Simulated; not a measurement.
Single-point calculation of Cu2Sn

System: Cu2Sn (P-3m1, 6 atoms in the cell).
Method: DFT, PBE, plane waves, PAW (unnamed code).

The structure was made by a generator, so it may or may not be a known phase.

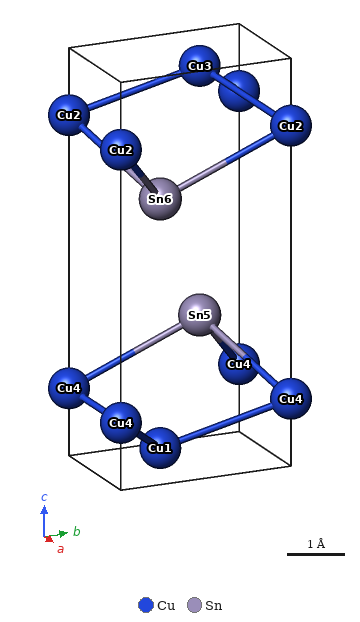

*The input geometry (ball-and-stick view of the cell of the calculation, seen slightly off an axis; atoms are numbered from 1 in the order of the input).*

Input
```yaml
crystal:
  lattice:
    - [4.1077809787, 0.0, 0.0]
    - [-2.0538904894, 3.5574426808, 0.0]
    - [0.0, 0.0, 7.3003825296]
  atoms:
    - { symbol: Cu, position: [0.6666666667, 0.3333333333, 0.0555102954] }
    - { symbol: Cu, position: [0.0, 0.0, 0.8347925889] }
    - { symbol: Cu, position: [0.3333333333, 0.6666666667, 0.9444897046] }
    - { symbol: Cu, position: [0.0, 0.0, 0.1652074111] }
    - { symbol: Sn, position: [0.3333333333, 0.6666666667, 0.3337743294] }
    - { symbol: Sn, position: [0.6666666667, 0.3333333333, 0.6662256706] }
kpoints:
  mp_grid: { grid: [12, 12, 6] }
hamiltonian:
  xc: pbe
  pseudopotentials: { kind: paw, source: jth }
scf:
  occupations: { method: cold, width: 0.05 }
output:
  forces: true
  eigenvalues: true
  stress: true
```

Run as:
```bash
dft run input.yaml --threads 1 --pin off --max-ram 2560MiB --backend cpu --events-out ev --progress --plain --runs-dir out
```

Output
```
Warning: [file] the checks of this Cu dataset prove no rule for summing its radial tables, as where they were carried onto another mesh than they were made on, and Gregory's rule is taken, under which a leading mesh point left out moves its sums only by what lay on the interval it spanned. That does not make them correct, and they differ from Quantum ESPRESSO's on this file; a re-export a fraction of a mesh step off can move them. hamiltonian.pseudopotentials.radial_quadrature: simpson_from_first_knot sums it by `pw.x`'s rule; on a PAW file no value gives `pw.x`'s numbers. What more to know: hamiltonian.pseudopotentials.radial_quadrature, in the input reference
Warning: [file] the checks of this Sn dataset prove no rule for summing its radial tables, as where they were carried onto another mesh than they were made on, and Gregory's rule is taken, under which a leading mesh point left out moves its sums only by what lay on the interval it spanned. That does not make them correct, and they differ from Quantum ESPRESSO's on this file; a re-export a fraction of a mesh step off can move them. hamiltonian.pseudopotentials.radial_quadrature: simpson_from_first_knot sums it by `pw.x`'s rule; on a PAW file no value gives `pw.x`'s numbers. What more to know: hamiltonian.pseudopotentials.radial_quadrature, in the input reference
Engine: dft, x86_64-unknown-linux-gnu
Pseudopotentials: kind: paw
Pseudopotential: Cu, paw, valence charge 19, recommended cutoff 1350 eV (normal), Cu.paw
Pseudopotential: Sn, paw, valence charge 14, recommended cutoff 6600 eV (normal), Sn.paw
Functional definition: PBE
  parameter kappa = 0.804
  parameter beta = 0.06672455060314922
  exchange = pbe_x(kappa = kappa, mu = beta*pi^2/3)
  correlation = pbe_c(beta = beta)
Error: memory limit exceeded: the `cold-start seed` phase needs 14.28 GiB against the run's memory maximum of 2.50 GiB; largest carriers: wavefunctions 12.19 GiB, plane-wave basis 0.83 GiB, ion tables 0.71 GiB, unmodelled-tail allowance 0.28 GiB, trial-orbital tables 0.16 GiB; this run sums exchange and correlation above basis.xc_grid: 1 (its plan line states the level, which a resume's fixed deck keeps): xc box scratch, where this phase holds it, is freed by typing basis.xc_grid: 1 where that is served, the dense box, on which forces and the stress change with where the atoms sit on the grid; above 1 it holds sets of fields, each of the dense FFT grid's size, one where xc_sum_sets_ram_shed is told, and more where that grid is small for the threads, which a lower --threads can ease, or where more sets divide its points along the first axis more evenly among the threads; basis.xc_grid: 2 can take less where it holds more than four sets; beside a kernel that the sum folds it holds no such fields, which stand under nonlocal-correlation fold; on files that bring a core charge a lower level frees more under converged xc re-evaluation or converged xc re-evaluation excess, where this phase holds it, and far more under ion tables or, behind the SCF, source scf tables, which hold that charge on the exchange–correlation grid, the cube of the level in points for each point of the dense grid (where the key is left out runs that use forces, runs that use the stress, dielectric runs by a finite field, finite-displacement phonons, runs of phonons.displacement_patterns under a GGA or a meta-GGA, phonons by method: dfpt, dielectric runs by the response, runs on support functions, runs on PAW files under a meta-GGA or a hybrid on one, runs at kind: all_electron or under a hybrid on a GGA, runs under a text's formulas of a gradient, and runs on PAW files that evaluate rPW86 or Becke's exchange or LYP's correlation can take a finer level, which can go by the root key accuracy; a number is taken as typed; a frozen pass over a finer state takes that state's level too); a lower level also moves a phonon response's frequencies, a U that a linear-response series measures and a field's Born charges, by the response (dielectric, § Limitations, in the input reference) or by a finite field; with basis.ecutrho_ratio left out a phonons.method: dfpt run under a GGA can take a denser grid at level 1, and more memory; under checkpoint.post_process_only, output.atomic_orbital_hamiltonian's pass stands at its saved state's level: that level is lowered only in the run that saves the state, and a lower --threads takes less chiefly on a dense grid that is small for the threads; a later phase of this entry needs more than this one; a spill directory would not be enough: with 100 of 100 wavefunction blocks spilled the largest phase would still need 4.04 GiB
with nothing else changed it takes a maximum of at least 14.29 GiB, with nothing to spare, and 15.72 GiB leaves up to a tenth: --max-ram 15.72GiB where that set the maximum, else more of the term that did, and with no share typed, where 15.72 GiB is over 0.88 of the host's memory or its container's limit, a share of 0.88 or more that holds the maximum too (--max-ram-frac F), where one does; The budget is ten elevenths of this run's memory maximum, which was set by `override`, `--max-ram`. Only more of that lifts it, as far as the next of its terms, where there is one: `probe`, the memory found free on the host or within its container's limit (plus what this process already holds); `hard-limit-fraction`, `--max-ram-frac`'s share of the host's memory or its container's limit, at most the whole. Or run on fewer --threads (every phase holds memory for each worker), or reduce the deck (k-points, bands, cutoff, basis.xc_grid; a resume cannot: its deck is fixed); --dry-run prints the memory plan (there is none under scf.eigensolver.kind: dense, nor of a phonons: deck that is refused for the q-mesh of its integrals; under relax.cell it leaves out what runs after the relaxation; the manual's page Python interface lists what else it leaves out, under The engine at run.memory_plan())
```

What the run reported

- outcome: refused by the program
- space group (tolerance 0.01 Å): P-3m1 (164)
- hardware: 1 thread of Intel Xeon (Granite Rapids), 128 GiB of memory available, shared host

Settings chosen away from the usual ones: scf.occupations.method set to cold (from gaussian); scf.occupations.width set to 0.05 (from 0.1); hamiltonian.pseudopotentials set to {"kind": "paw", "source": "jth"}; basis.ecutwfc removed. The program refused the input: “memory limit exceeded: the `cold-start seed` phase needs 14.28 GiB against the run's memory maximum of 2.50 GiB; largest carriers: wavefunctions 12.19 GiB, plane-wave basis 0.83 GiB, ion tables 0.71 GiB, unmodelled-tail allowance 0.28 GiB, trial-orbital tables 0.16 GiB …”

Run time: the unnamed-code run behind this (6 atoms in its input) lasted 7.3 s of wall time on one thread of Intel Xeon 6975P-C (Granite Rapids). The machine was shared with other jobs. The unnamed code was a development build.
